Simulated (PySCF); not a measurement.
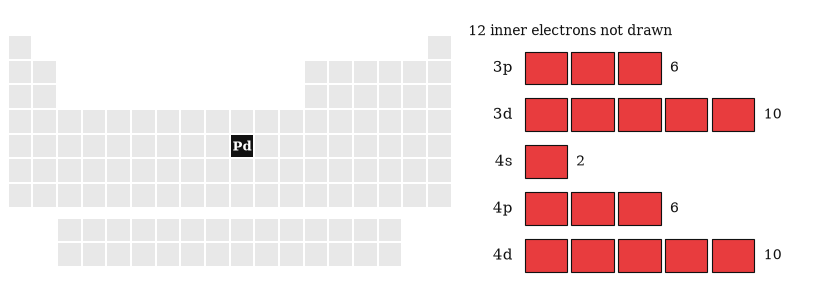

**Figure 1.** Left, the place of palladium in the periodic table; right, the outer shells of the nominal configuration: a box for each of the 2l + 1 orbitals, shaded by the share of the shell that is filled, with the electron count at the right.

## Pd: atomic calculation

Pd, configuration 1s2 2s2 2p6 3s2 3p6 3d10 4s2 4p6 4d10, multiplicity 1. Level asked for: unrestricted HF, def2-TZVP with ECP28, scalar-relativistic core potential (PySCF).

### Input file
```python
from pyscf import gto, scf, dft, mp, cc
import basis_set_exchange as bse
txt = bse.get_basis("def2-TZVP", elements=["Pd"], fmt="nwchem", header=False)
cut = txt.index("\nECP")
mol = gto.M(atom="Pd 0 0 0", charge=0, spin=0, symmetry="D2h",
            basis=gto.basis.parse(txt[:cut]),
            ecp={"Pd": gto.basis.parse_ecp(txt[cut:])})
mf = scf.UHF(mol)
mf.irrep_nelec = {'Ag': (3, 3), 'B1g': (1, 1), 'B2g': (1, 1), 'B3g': (1, 1), 'B1u': (1, 1), 'B2u': (1, 1), 'B3u': (1, 1)}
mf.kernel()
```

The script is an equivalent of what the driver set up; the driver computed the properties (radii, ⟨L²⟩, response) afterwards. It also set what the script leaves out: max_cycle = 3, guess = minao. It held the occupations shell by shell, which the script's counts by irreducible representation don't always enforce.

Hardware: 1 thread of Arm Neoverse V2, 23 GiB of memory available, shared host.

Launched within a batch (the task file carries these settings):
```bash
OMP_NUM_THREADS=1 python <driver script> TASK.json OUT
```

### The program's output (extracts)
```
damping factor = 0
level_shift factor = 0
DIIS = <class 'pyscf.scf.diis.CDIIS'>
diis_start_cycle = 1
diis_space = 10
diis_damp = 0
SCF conv_tol = 1e-09
SCF conv_tol_grad = None
number electrons alpha = 9  beta = 9
irrep_nelec {'Ag': (3, 3), 'B1g': (1, 1), 'B2g': (1, 1), 'B3g': (1, 1), 'Au': (0, 0), 'B1u': (1, 1), 'B2u': (1, 1), 'B3u': (1, 1)}
alpha HOMO (Ag) = -1.21978091505418  LUMO (Ag) = -0.392191600633612
  HOMO = -1.21978091505  LUMO = -0.392191600634  gap/eV = 22.51985
cycle= 1 E= -126.407921857134  delta_E= -9.11  |g|= 1.46  |ddm|= 2.94
alpha HOMO (B3g) = 0.0562839133893631  LUMO (Ag) = 0.056283913389362

WARN: HOMO 0.0562839133893631 >= LUMO 0.056283913389362

cycle= 2 E= -125.039562530453  delta_E= 1.37  |g|= 2.24  |ddm|= 3.69
alpha HOMO (Ag) = -0.317445684438407  LUMO (Ag) = -0.0879600782673173
  HOMO = -0.317445684438  LUMO = -0.0879600782673  gap/eV = 6.24462
cycle= 3 E= -126.988051456509  delta_E= -1.95  |g|= 0.337  |ddm|= 3.53
SCF not converged.
SCF energy = -126.988051456509 after 3 cycles  <S^2> = -1.2434498e-14  2S+1 = 1
```

### What the run reported

```tsv
quantity	value
outcome	not converged
total energy (valence electrons, under a core potential)	−126.988051 hartree
⟨L²⟩	0.00
SCF iterations	3
```

### What went wrong

One thing in this input was made wrong on purpose: too few SCF iterations. The run did not meet its convergence test in 3 iterations, so its last values are not results.

Cost: the PySCF run behind this lasted 0.09 s of wall time on one thread of Arm Neoverse V2. The machine was shared, so the time is rough. Work shared with other runs, such as the integrals, isn't counted.
